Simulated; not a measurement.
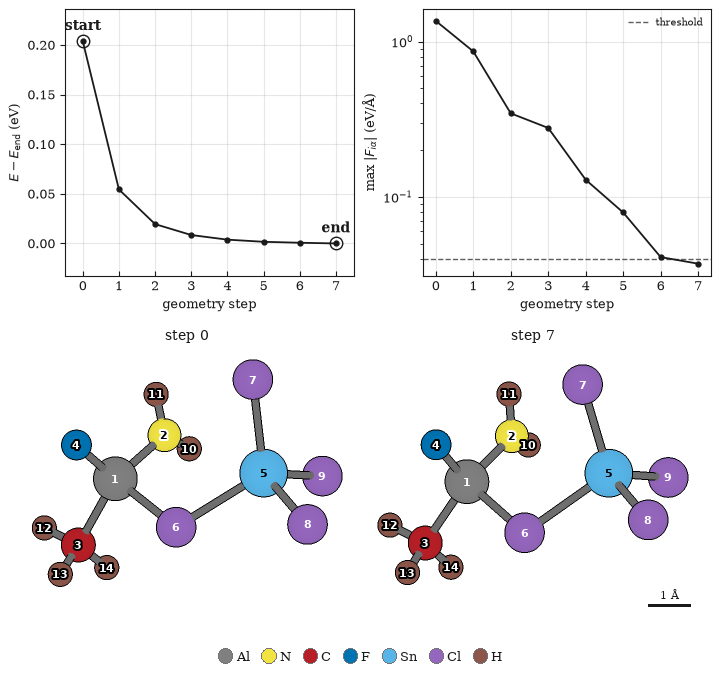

First and last geometry of a constrained relaxation of CH5AlCl4FNSn, with the history of the run. Style: ball-and-stick. Shown at a tilt.

The reaction that was planned forms Al1–Cl6, N2–Sn5 and breaks Al1–N2, Sn5–Cl6 (atoms numbered from 1 in input order).

Method: RKS PBE0-D4/def2-SVP. Settings: held fixed: the distance between atoms 1 (Al) and 6 (Cl), the distance between atoms 2 (N) and 5 (Sn), the distance between atoms 1 (Al) and 2 (N), the distance between atoms 5 (Sn) and 6 (Cl), counting from 1; force threshold 0.04 eV/Å; at most 150 steps.

Q: Did the run converge, and what did it change?

A: It converged. The energy falls by 0.204 eV in 7 geometry steps. The largest force component left free by the constraints goes from 1.4 to 0.037 eV/Å. The atom that moves furthest after the best rigid fit is Cl7 (0.43 Å). Largest moves by element: Cl 0.43 Å, F 0.34 Å, H 0.32 Å, Al 0.15 Å, N 0.10 Å, C 0.07 Å. Near-neighbour distances that change, for instance: Al1–C3 2.025 → 1.960 Å, Sn5–Cl7 2.366 → 2.301 Å, Sn5–Cl9 2.366 → 2.306 Å, Sn5–Cl8 2.364 → 2.312 Å. Bond angles that change, for instance: N2–Al1–Cl6 98.2° → 104.8°, Cl6–Sn5–Cl7 117.2° → 110.8°, F4–Al1–Cl6 105.2° → 99.0°.

```csv
step,"E − E(0), eV","largest force component, eV/Å"
0,0.0000,1.3592
1,-0.1494,0.8648
2,-0.1844,0.3452
3,-0.1954,0.2779
4,-0.2000,0.1290
5,-0.2022,0.0794
6,-0.2032,0.0410
7,-0.2039,0.0371
```

The PBE0-D4/def2-SVP run behind this (14 atoms in its input) took 52 s on one NVIDIA H100 GPU, with 4 threads of AMD EPYC 7R13. Launch command: `dft run in.yaml --threads 4 --pin off --events-out ev --progress --plain --max-ram 66560MiB --backend cuda --devices 0, --max-vram 37GiB`. The host and GPU were shared, so the time is rough. The program was a development build.
